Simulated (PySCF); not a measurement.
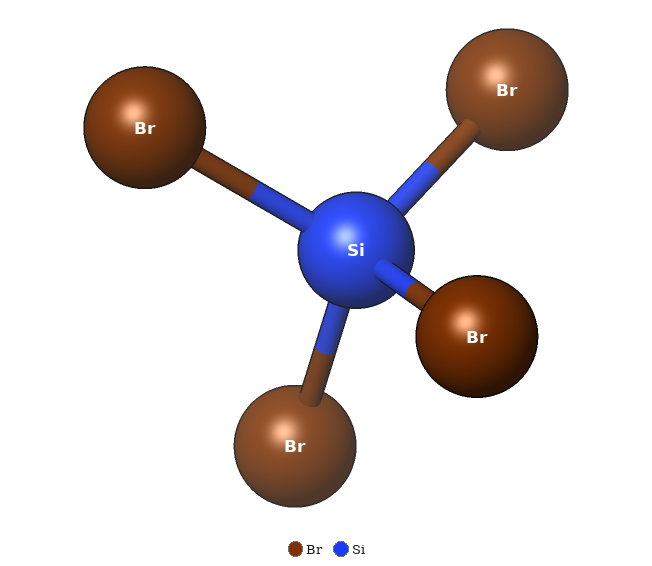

The computed structure is the end point of a PBE0-D3(BJ)/def2-SVP optimisation. No frequency run is at hand to confirm it as a minimum. Program: PySCF 2.14.0.

At this fixed geometry, give HOMO energy (eV) at these levels: CAM-B3LYP/def2-SVPD; CAM-B3LYP/def2-SVPD in acetone (IEF-PCM); CAM-B3LYP/def2-SVPD in chloroform (IEF-PCM); PBE0/pcSseg-1 in acetone (IEF-PCM); PBE0/pcSseg-1 in chloroform (IEF-PCM); WP04/pcSseg-1 in chloroform (IEF-PCM); ωB97X-D/pcSseg-1 in chloroform (IEF-PCM).

```
                                      level  HOMO energy (eV)
                        CAM-B3LYP/def2-SVPD            −10.02
   CAM-B3LYP/def2-SVPD in acetone (IEF-PCM)             −9.94
CAM-B3LYP/def2-SVPD in chloroform (IEF-PCM)             −9.95
         PBE0/pcSseg-1 in acetone (IEF-PCM)             −8.72
      PBE0/pcSseg-1 in chloroform (IEF-PCM)             −8.73
      WP04/pcSseg-1 in chloroform (IEF-PCM)             −9.74
   ωB97X-D/pcSseg-1 in chloroform (IEF-PCM)            −10.58
```

Time and hardware: 7 timed runs behind this (inputs of 5 atoms) needed 33 to 48 s of wall time each (median 37 s), on one thread of Intel Xeon Platinum 8259CL. Of these: WP04/pcSseg-1 NMR shielding, 34 s; wB97X-D/pcSseg-1 NMR shielding, 48 s. This isn't a like-for-like benchmark. The hosts were shared with other jobs, which can slow a run.
